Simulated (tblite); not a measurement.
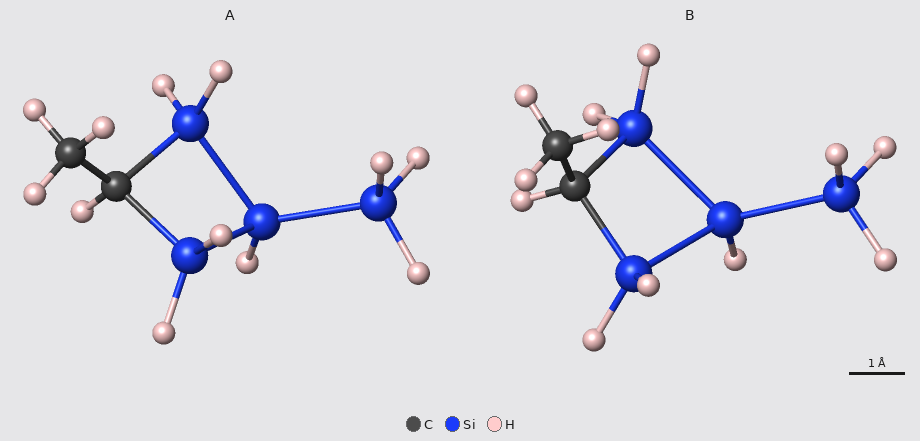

Two geometries of C2H12Si4, drawn at one scale. One is the start of a relaxation, the other its converged end. Style: ball-and-stick. Shown from a free direction.

Theory: GFN2-xTB geometry optimisation, gas phase (tblite 0.8.0). 

> Which one is relaxed?

Structure B is the relaxed one. The largest moves after the best rigid fit, 1.10 Å, are those of H atoms. Largest moves by element: H 1.10 Å, C 0.56 Å, Si 0.53 Å. Near-neighbour distances that change, for instance: Si–Si 2.243 → 2.354 Å, Si–Si 2.267 → 2.354 Å, Si–Si 2.237 → 2.314 Å, C–C 1.502 → 1.526 Å. Among the angles between lasting bonds that change: Si–Si–H 119.3° → 107.1°, Si–C–Si 91.5° → 103.1°, Si–Si–Si 112.3° → 121.6°. Among other motions, torsion angles change about C–Si by about 35°, C–Si by about 35°, Si–Si by about 25°. Over 108 geometry steps the energy falls by 59.8 kJ/mol. The run took 3.6 s on 1 thread of Intel(R) Xeon(R) Processor @ 2.50GHz, on a shared host.
